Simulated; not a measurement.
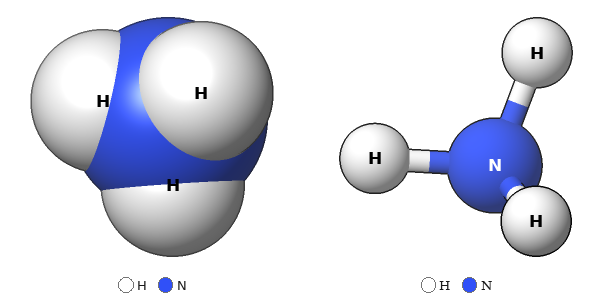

The same structure drawn twice, from different directions.

The geometry was computed by an optimisation with PBE0-D4/def2-TZVP.

Question: What is the molecular formula?

Answer: NH₃, 4 atoms: 1 nitrogen and 3 hydrogen.

Question: Which point group does it belong to?

Answer: C3v.

The parts below concern this one geometry. Atoms keep their numbers from picture to picture.

Geometry

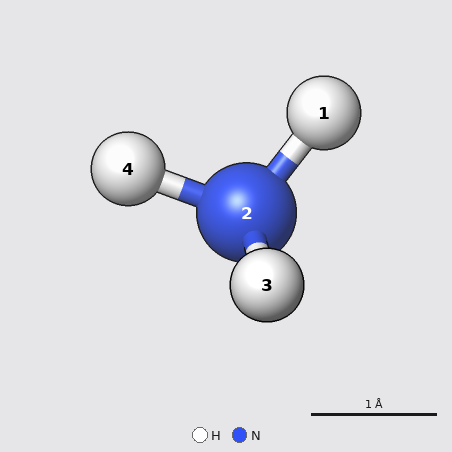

List the bonds and their lengths.

```
 bond  length (Å)
H1–N2       1.013
N2–H3       1.013
N2–H4       1.013
```

Electronic properties

Level of theory: RKS PBE0-D4/def2-TZVPP.

Computed properties:

- HOMO energy (Kohn–Sham orbital): −7.58 eV
- LUMO energy (Kohn–Sham orbital): 1.03 eV
- HOMO–LUMO gap: 8.61 eV

Charges

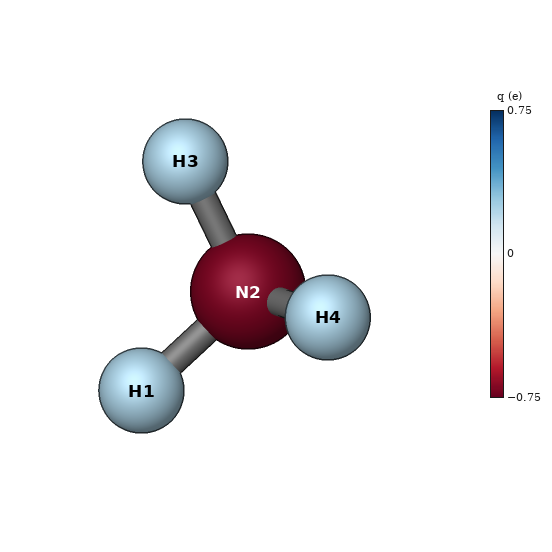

Atoms are coloured by their Mulliken charges. Method: RKS PBE0-D4/def2-TZVP.

List the Mulliken charges.

| atom | value (e) |
| --- | --- |
| H1 | 0.23 |
| N2 | −0.70 |
| H3 | 0.23 |
| H4 | 0.23 |

Vibrations

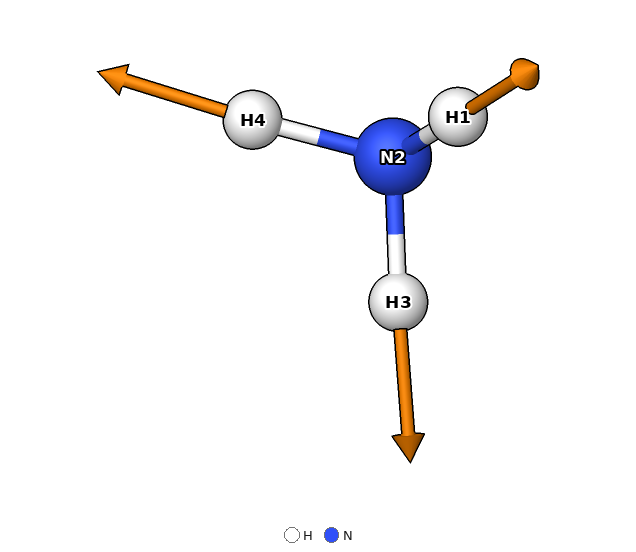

The arrows show one normal mode. Harmonic vibrations computed with RKS PBE0-D4/def2-TZVP at a stationary point of the same level.

Question: Describe the motion.

Answer: Mostly in-phase stretching of 3 N–H bonds.

Question: At what wavenumber does it lie?

Answer: 3502 cm⁻¹; it is mode 4 of 6 counted from the lowest.

Mulliken values depend strongly on the basis set and can even reverse the polarity of a bond.

Wall times with 4 atoms in the input: PBE0-D4/def2-TZVPP, 0.3 s; PBE0-D4/def2-TZVP relaxation, 0.91 s; PBE0-D4/def2-TZVP vibrational analysis, 4.8 s. They ran on 5 threads of AMD EPYC 7R13. Launch command: `dft run in.yaml --threads 5 --pin off --events-out ev --progress --plain --max-ram 66560MiB --backend cpu`. Each time covers all that its run computed. The hosts were shared, so the times are rough. The program was a development build.
